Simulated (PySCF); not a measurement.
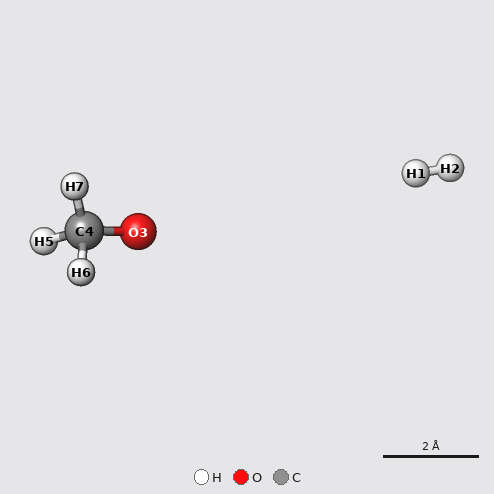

Figure made from data computed with PySCF.

Numbered structure. The species is neutral and a spin doublet. Geometry: start.

List the bonds and their lengths.

```csv
bond,length (Å)
H1–H2,0.777
O3–C4,1.312
C4–H5,1.115
C4–H6,1.115
C4–H7,1.104
```

The PBE0-D4/def2-SVP run behind this (7 atoms in its input) took 44 s of wall time on 4 threads of virtual AMD Turin. The host was shared, so the time is rough.
